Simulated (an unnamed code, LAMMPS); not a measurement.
# Molecular dynamics of liquid propylene carbonate at 300 K (117 atoms), part 2 of 3

Wanted: a short trajectory of liquid propylene carbonate at 300 K (117 atoms) with its pair distributions.

unnamed code; Kohn-Sham DFT, PBE+D4, PAW (set soft_2), plane waves.

The cell: 36 C, 27 O and 54 H. The network of contacts between molecules at the start is that of the classical potential that made the cell. The density was typed from a rule of thumb and may lie off the real one at this temperature. Sampling is at Γ alone, for a cell whose shortest periodic width is 11 Å.

So far. Step 3 (Single point at the start): The r.m.s. force component of 0.97 eV/Å sets the starting point.

## 4. Dynamics at 300 K

A Nosé–Hoover thermostat steers the temperature while disturbing the dynamics little. The time step is 0.5 fs, short enough for the stretching of bonds to hydrogen.

input.yaml

```yaml
crystal:
  lattice:
    - [10.83035, 0.0, 0.0]
    - [0.0, 10.83035, 0.0]
    - [0.0, 0.0, 10.83035]
  atoms:
    [... the 117 atom lines of step 3 ...]
kpoints:
  mp_grid: { grid: [1, 1, 1] }
hamiltonian:
  xc: pbe
  dispersion: d4
scf:
  occupations: { method: gaussian, width: 0.05 }
output:
  forces: true
md:
  timestep: 0.5
  n_steps: 400
  ensemble: nvt_nose_hoover
  temperature: 300
  initial_velocities: maxwell_boltzmann
  seed: 7136
```

Command:

```
dft run input.yaml --threads 4 --pin off --max-ram 8192MiB --backend cpu --events-out ev --progress --plain --runs-dir out
```

Numbers of over 12 decimals in the logs are rounded to 6 here.

Output:

```text
Warning: md: disabling space-group detection — thermal motion breaks the input geometry's symmetry, so no spatial operation reduces the k-mesh or symmetrises the density; time reversal is kept, so that k and −k are solved as one point where they differ and the mesh holds both, and exact exchange and, on two spinor components, a DFT+U term hold to it where the run has them: [...]
[...]
Crystal: 117 atoms, lattice volume = 1270.362 Å³
Basis set: ecut = 420 eV, 24837 PW (Γ), exchange–correlation on 150×150×150 points (8 copies of the dense FFT grid, shifted against one another)
Bands: 297, of which v1, the nominal top of the filled ones, is band 180 counted from 1 (179 counted from 0)
Symmetry: 1 space group operations
k-points: 1
[...]
SCF iter   1: F=—  HF=-25205.508702 eV  |F-HF|=—  |Δ(HF+E_count)|=         —  Δρ=5.57e-3  dr2=3.66e-1  ethr=1.77e-3  ⟨swp⟩=6.0  Hψ=1346  notcnv=0  defer=19
[...]
SCF iter  10: F=-25205.453521 eV  HF=-25205.453521 eV  |F-HF|=2.77e-9  |Δ(HF+E_count)|=   6.55e-8  Δρ=1.77e-6  dr2=3.58e-8  ethr=2.78e-11  ⟨swp⟩=4.0  Hψ=794  notcnv=0
SCF 1 converged in 10 iterations: F = -25205.453521 eV  dr2 = 3.58e-8
[...]
md step     0: t =     0.00 fs  T =   300.0 K  F+E_penalty+E_count = -25205.45352135 eV  E_kin = 4.498248 eV  conserved = -25200.95527339 eV  (10 SCF iters)
[... from here on, the SCF cycles and remarks between the steps are left out ...]
md step     1: t =     0.50 fs  T =   304.7 K  F+E_penalty+E_count = -25205.52544257 eV  E_kin = 4.568290 eV  conserved = -25200.95715220 eV  (8 SCF iters, 3 dispersion substeps)
md step     2: t =     1.00 fs  T =   308.8 K  F+E_penalty+E_count = -25205.58834679 eV  E_kin = 4.629969 eV  conserved = -25200.95837322 eV  (8 SCF iters, 3 dispersion substeps)
md step     3: t =     1.50 fs  T =   311.0 K  F+E_penalty+E_count = -25205.62115099 eV  E_kin = 4.662448 eV  conserved = -25200.95868842 eV  (8 SCF iters, 3 dispersion substeps)
md step     4: t =     2.00 fs  T =   310.7 K  F+E_penalty+E_count = -25205.61696755 eV  E_kin = 4.658782 eV  conserved = -25200.95815117 eV  (8 SCF iters, 3 dispersion substeps)
md step     5: t =     2.50 fs  T =   308.5 K  F+E_penalty+E_count = -25205.58280457 eV  E_kin = 4.625815 eV  conserved = -25200.95692901 eV  (5 SCF iters, 3 dispersion substeps)
md step     6: t =     3.00 fs  T =   305.6 K  F+E_penalty+E_count = -25205.53705766 eV  E_kin = 4.581727 eV  conserved = -25200.95523661 eV  (4 SCF iters, 3 dispersion substeps)
md step     7: t =     3.50 fs  T =   303.6 K  F+E_penalty+E_count = -25205.50579769 eV  E_kin = 4.552234 eV  conserved = -25200.95343265 eV  (4 SCF iters, 3 dispersion substeps)
md step     8: t =     4.00 fs  T =   304.4 K  F+E_penalty+E_count = -25205.51671063 eV  E_kin = 4.564453 eV  conserved = -25200.95208598 eV  (3 SCF iters, 3 dispersion substeps)
md step     9: t =     4.50 fs  T =   309.3 K  F+E_penalty+E_count = -25205.59014391 eV  E_kin = 4.638137 eV  conserved = -25200.95179090 eV  (4 SCF iters, 3 dispersion substeps)
md step    10: t =     5.00 fs  T =   318.6 K  F+E_penalty+E_count = -25205.73012489 eV  E_kin = 4.777058 eV  conserved = -25200.95279777 eV  (8 SCF iters, 3 dispersion substeps)
md step    11: t =     5.50 fs  T =   331.2 K  F+E_penalty+E_count = -25205.92066495 eV  E_kin = 4.965527 eV  conserved = -25200.95479798 eV  (4 SCF iters, 3 dispersion substeps)
md step    12: t =     6.00 fs  T =   345.0 K  F+E_penalty+E_count = -25206.13049784 eV  E_kin = 5.172972 eV  conserved = -25200.95708647 eV  (4 SCF iters, 3 dispersion substeps)
md step    13: t =     6.50 fs  T =   357.8 K  F+E_penalty+E_count = -25206.32377244 eV  E_kin = 5.364207 eV  conserved = -25200.95898219 eV  (4 SCF iters, 3 dispersion substeps)
md step    14: t =     7.00 fs  T =   367.5 K  F+E_penalty+E_count = -25206.47059248 eV  E_kin = 5.509688 eV  conserved = -25200.96012170 eV  (4 SCF iters, 3 dispersion substeps)
md step    15: t =     7.50 fs  T =   372.9 K  F+E_penalty+E_count = -25206.55319121 eV  E_kin = 5.591741 eV  conserved = -25200.96040121 eV  (4 SCF iters, 3 dispersion substeps)
md step    16: t =     8.00 fs  T =   373.9 K  F+E_penalty+E_count = -25206.56811877 eV  E_kin = 5.606942 eV  conserved = -25200.95979164 eV  (4 SCF iters, 3 dispersion substeps)
md step    17: t =     8.50 fs  T =   371.2 K  F+E_penalty+E_count = -25206.52667732 eV  E_kin = 5.566547 eV  conserved = -25200.95834157 eV  (4 SCF iters, 3 dispersion substeps)
md step    18: t =     9.00 fs  T =   366.5 K  F+E_penalty+E_count = -25206.45360829 eV  E_kin = 5.495002 eV  conserved = -25200.95635197 eV  (4 SCF iters, 3 dispersion substeps)
md step    19: t =     9.50 fs  T =   361.8 K  F+E_penalty+E_count = -25206.38175310 eV  E_kin = 5.424517 eV  conserved = -25200.95446226 eV  (4 SCF iters, 3 dispersion substeps)
md step    20: t =    10.00 fs  T =   359.1 K  F+E_penalty+E_count = -25206.34171456 eV  E_kin = 5.384906 eV  conserved = -25200.95346352 eV  (8 SCF iters, 3 dispersion substeps)
md step    21: t =    10.50 fs  T =   359.6 K  F+E_penalty+E_count = -25206.34958724 eV  E_kin = 5.391755 eV  conserved = -25200.95386428 eV  (4 SCF iters, 3 dispersion substeps)
md step    22: t =    11.00 fs  T =   362.8 K  F+E_penalty+E_count = -25206.39931675 eV  E_kin = 5.439178 eV  conserved = -25200.95549043 eV  (4 SCF iters, 3 dispersion substeps)
md step    23: t =    11.50 fs  T =   367.0 K  F+E_penalty+E_count = -25206.46536807 eV  E_kin = 5.502425 eV  conserved = -25200.95754972 eV  (5 SCF iters, 3 dispersion substeps)
md step    24: t =    12.00 fs  T =   370.1 K  F+E_penalty+E_count = -25206.51458577 eV  E_kin = 5.549192 eV  conserved = -25200.95918496 eV  (4 SCF iters, 3 dispersion substeps)
[...]
md step   393: t =   196.50 fs  T =   303.0 K  F+E_penalty+E_count = -25206.88653767 eV  E_kin = 4.543310 eV  conserved = -25200.95856842 eV  (5 SCF iters, 3 dispersion substeps)
md step   394: t =   197.00 fs  T =   298.2 K  F+E_penalty+E_count = -25206.81509846 eV  E_kin = 4.471789 eV  conserved = -25200.95697015 eV  (4 SCF iters, 3 dispersion substeps)
md step   395: t =   197.50 fs  T =   295.9 K  F+E_penalty+E_count = -25206.78065365 eV  E_kin = 4.436232 eV  conserved = -25200.95642823 eV  (4 SCF iters, 3 dispersion substeps)
md step   396: t =   198.00 fs  T =   296.5 K  F+E_penalty+E_count = -25206.79187620 eV  E_kin = 4.445053 eV  conserved = -25200.95718950 eV  (4 SCF iters, 3 dispersion substeps)
md step   397: t =   198.50 fs  T =   299.3 K  F+E_penalty+E_count = -25206.83741748 eV  E_kin = 4.487237 eV  conserved = -25200.95890311 eV  (4 SCF iters, 3 dispersion substeps)
md step   398: t =   199.00 fs  T =   302.6 K  F+E_penalty+E_count = -25206.89127132 eV  E_kin = 4.537539 eV  conserved = -25200.96080035 eV  (4 SCF iters, 3 dispersion substeps)
md step   399: t =   199.50 fs  T =   304.6 K  F+E_penalty+E_count = -25206.92451398 eV  E_kin = 4.567864 eV  conserved = -25200.96205096 eV  (4 SCF iters, 3 dispersion substeps)
md step   400: t =   200.00 fs  T =   304.1 K  F+E_penalty+E_count = -25206.91796880 eV  E_kin = 4.559558 eV  conserved = -25200.96214275 eV  (8 SCF iters, 3 dispersion substeps)
SCF converged after 8 iterations
Free energy (F): -25206.917969 eV
[...]
Internal energy: -25206.917969 eV  (E = F + TS)
E sigma→0 (E₀):  -25206.917969 eV
Fermi energy:    1.514933 eV
[...]
--- Forces (eV/Å), atoms counted from 1 ---
  atom   1  C     -0.16110235    -1.28585243    -0.32878173
  atom   2  C     -0.71017584     1.21489621     1.99640570
  atom   3  C     -0.09553522    -1.07039555    -0.47410395
  atom   4  O      0.51577389     0.73262175    -0.32428642
  atom   5  C     -1.15258644    -0.05581408    -0.56267002
  atom   6  O      0.90324728     0.05778187    -0.35961012
  atom   7  O      1.08455772     0.17682675    -0.96726480
  atom   8  H      0.24814963    -0.16376116     0.25126235
  atom   9  H     -0.13500848    -0.05053234    -0.50675211
  atom  10  H      0.49643209     0.44904958     0.18309016
  atom  11  H     -0.12351765     0.00935271    -0.16071840
  atom  12  H      0.53327662    -0.56712530     0.97254239
  atom  13  H     -1.47724485     0.44010380     0.28983245
  atom  14  C      1.09482970    -0.55083645    -0.78104782
[...]
atom 116  H     -0.42670171    -0.77043433     0.80193744
  atom 117  H     -0.50239561     0.10014347    -0.43521499
  max |Σ_I F_I| component: 1.69e-4 eV/Å
--- MD trajectory: 400 steps, t = 0.0 → 200.0 fs ---
  final state: T = 304.1 K   F+E_penalty+E_count = -25206.91796880 eV   E_kin = 4.559558 eV
  conserved energy: peak-to-peak 1.167e-2 eV (9.977e-5 eV/atom) over 200.0 fs
```

The job ended after 41 min (4 threads of Arm Neoverse V2, shared host; peak memory 1.5 GiB; 2.7 h of CPU time).

The program notes that it switched symmetry off.

The trajectory, sampled:

```csv
time (fs),T (K),potential (meV/atom),conserved (meV/atom)
0.0,300,0.0,0.00
13.5,359,-7.7,-0.03
26.5,343,-5.9,0.01
40.0,370,-9.9,-0.02
53.5,342,-7.3,0.01
66.5,326,-6.5,-0.01
80.0,343,-10.1,-0.03
93.5,335,-10.6,-0.01
106.5,338,-12.4,-0.05
120.0,302,-8.8,-0.01
133.5,344,-15.1,-0.06
146.5,303,-10.6,-0.03
160.0,301,-10.8,-0.02
173.5,299,-11.1,-0.04
186.5,296,-11.1,-0.01
200.0,304,-12.5,-0.06
```

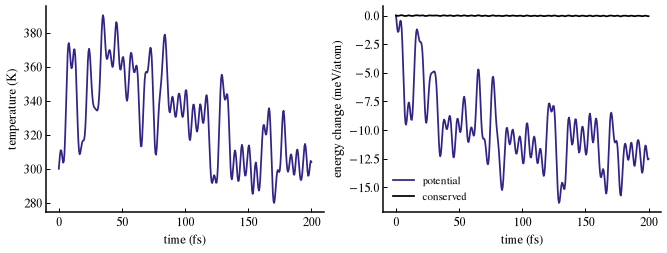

Temperature and energies against time.

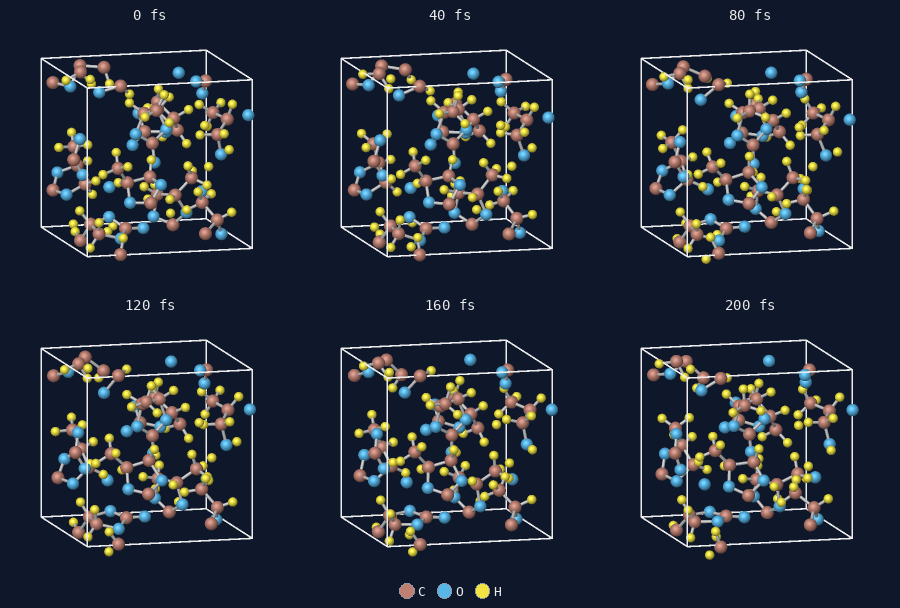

6 frames of the run. Bonds to atoms that aren't drawn are left out.

Mean square displacement from the first frame to the last: C 0.36 Å², O 0.47 Å², H 0.89 Å².

Table of mean square displacement by time lag:

| time lag (fs) | C (Å²) | H (Å²) | O (Å²) |
| --- | --- | --- | --- |
| 0.5 | 1.9e-5 | 1.9e-4 | 1.4e-5 |
| 12.5 | 0.00785 | 0.0513 | 0.00688 |
| 21.0 | 0.0140 | 0.0724 | 0.0149 |
| 33.5 | 0.0235 | 0.134 | 0.0288 |
| 46.0 | 0.0388 | 0.203 | 0.0490 |
| 54.0 | 0.0500 | 0.245 | 0.0642 |
| 66.5 | 0.0705 | 0.305 | 0.0907 |
| 79.0 | 0.0934 | 0.355 | 0.121 |
| 87.5 | 0.110 | 0.390 | 0.142 |
| 100.0 | 0.138 | 0.439 | 0.177 |

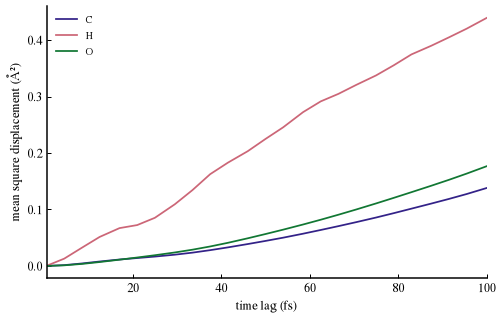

Mean square displacement against time lag.

The drift taken off is the plain mean over atoms, not the centre of mass, so with hydrogen in the cell the heavy atoms' values at short lags are too large.

Over the second half of 200 fs the temperature averages 313 K with swings of 18 K r.m.s. The conserved energy stays within 0.100 meV/atom, peak to peak. From first frame to last H has the largest mean square displacement, 0.89 Å² at the end; the farthest move is 2.39 Å. The run spans 0.20 ps, too short for its means to be equilibrium values.

## 5. Distances and neighbours late in the run

The g(r) is a mean over the second half; what follows it is taken at the last frame.

Bonds before and after, by the cutoffs listed below:

| pair | bonds before | bonds after | mean before (Å) | mean after (Å) | spread before (Å) | spread after (Å) |
| --- | --- | --- | --- | --- | --- | --- |
| H-C | 54 | 54 | 1.097 | 1.097 | 0.029 | 0.024 |
| C-C | 18 | 18 | 1.505 | 1.524 | 0.021 | 0.029 |
| C-O | 45 | 45 | 1.356 | 1.356 | 0.075 | 0.094 |

Density 1.20 g/cm³, 10.86 Å³ an atom.

Mean of 14 frames. Pair distribution functions g(r), in bins of 0.2 Å:

| r (Å) | total | H-H | H-C | H-O | C-C | C-O | O-O |
| --- | --- | --- | --- | --- | --- | --- | --- |
| 1.00 | 1.76 | 0.00 | 6.20 | 0.00 | 0.00 | 0.00 | 0.00 |
| 1.20 | 2.02 | 0.00 | 5.45 | 0.00 | 0.00 | 3.33 | 0.00 |
| 1.40 | 1.35 | 0.00 | 0.00 | 0.00 | 1.31 | 8.61 | 0.00 |
| 1.60 | 0.61 | 0.30 | 0.00 | 0.00 | 4.69 | 0.73 | 0.00 |
| 1.80 | 0.77 | 3.59 | 0.00 | 0.01 | 0.00 | 0.00 | 0.00 |
| 2.00 | 0.47 | 0.15 | 0.41 | 1.53 | 0.00 | 0.00 | 0.00 |
| 2.20 | 1.62 | 0.52 | 2.94 | 0.81 | 1.46 | 0.26 | 6.28 |
| 2.40 | 0.90 | 1.19 | 0.15 | 0.55 | 1.34 | 2.12 | 1.07 |
| 2.60 | 0.73 | 1.30 | 0.35 | 1.21 | 0.88 | 0.09 | 0.00 |
| 2.80 | 0.71 | 1.01 | 0.75 | 1.25 | 0.03 | 0.09 | 0.00 |
| 3.00 | 0.87 | 1.12 | 1.09 | 1.26 | 0.08 | 0.25 | 0.15 |
| 3.20 | 0.85 | 0.82 | 0.93 | 1.44 | 0.20 | 0.62 | 0.00 |
| 3.40 | 1.05 | 0.76 | 1.09 | 1.21 | 0.48 | 1.75 | 0.50 |
| 3.60 | 0.97 | 0.95 | 1.15 | 1.01 | 0.44 | 1.11 | 0.46 |
| 3.80 | 0.92 | 0.98 | 0.99 | 0.97 | 0.77 | 0.65 | 1.07 |
| 4.00 | 0.93 | 0.87 | 0.92 | 1.20 | 0.88 | 0.73 | 0.68 |
| 4.20 | 1.00 | 0.83 | 0.90 | 1.32 | 0.99 | 0.97 | 0.91 |
| 4.40 | 0.99 | 0.86 | 0.88 | 0.98 | 1.22 | 1.12 | 1.35 |
| 4.60 | 1.00 | 0.93 | 0.96 | 0.87 | 1.22 | 1.14 | 1.14 |
| 4.80 | 1.00 | 0.87 | 1.01 | 0.97 | 1.16 | 1.06 | 1.16 |
| 5.00 | 1.07 | 0.99 | 1.08 | 1.11 | 1.19 | 1.19 | 0.68 |
| 5.20 | 1.03 | 1.06 | 0.99 | 1.04 | 1.13 | 0.99 | 1.03 |

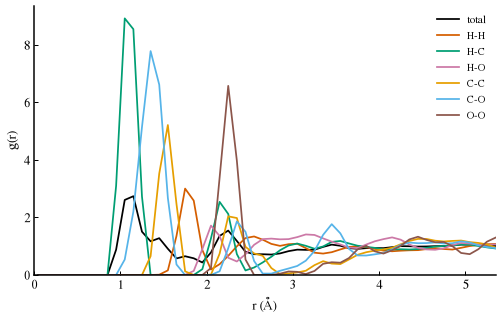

Pair distribution functions, lightly smoothed.

Bonds by pair of elements; cutoffs follow the first minimum of g(r), held within bounds set by covalent radii, and pairs that aren't listed don't count as bonded:

```
pair A-B  cutoff (Å)  bonds  mean length (Å)  spread (Å)  shortest (Å)  B about A  A about B
     H-C        1.34     54             1.10       0.024          1.05          1        1.5
     C-C        1.85     18             1.52       0.029          1.48          1          1
     C-O        1.73     45             1.36       0.094          1.17       1.25       1.67
```

How many atoms have how many bonded neighbours:

```csv
element,mean,1,2,3,4
C,3.75,0,0,9,27
H,1,54,0,0,0
O,1.67,9,18,0,0
```

Bond angles (no mean is given where the spread exceeds 20°):

| angle | count | mean (°) | spread (°) |
| --- | --- | --- | --- |
| C-C-H | 63 | 111 | 4.3 |
| H-C-H | 36 | 109 | 4.1 |
| H-C-O | 27 | 107 | 4.2 |
| C-C-O | 27 | 106 | 4.1 |
| O-C-O | 27 | 120 | 7.3 |

Bond length by coordination (bonds to H left out):

```
element  coordination  atoms  mean bond length (Å)
      C             3      9                  1.31
      C             4     27                  1.49
      O             1      9                  1.19
      O             2     18                  1.40
```

Rings of the network by King's shortest-path rule, up to 12 atoms, one path for each pair of neighbours; H, halogens, alkali and alkaline-earth atoms are left out, and the last column divides by all other atoms, bonded or not:

| ring size (atoms) | rings | per network atom |
| --- | --- | --- |
| 5 | 9 | 0.143 |

With the cutoffs above, 75 % of C atoms have 4, all H atoms have 1 and 67 % of O atoms have 2 bonded neighbours. The C-C-H angle averages 111° with a spread of 4°. All rings counted have 5 atoms.

(Continued in part 3 of 3.)

[Logs are printed without paths, hosts, clocks, repeated set-up lines and the standing remarks that a program may print on its own settings, such as how far it seeks lower states.]

[Hosts, paths, dates, database ids (printed as entryN), source tags and the programs' standing remarks are cut or masked in the printed files.]
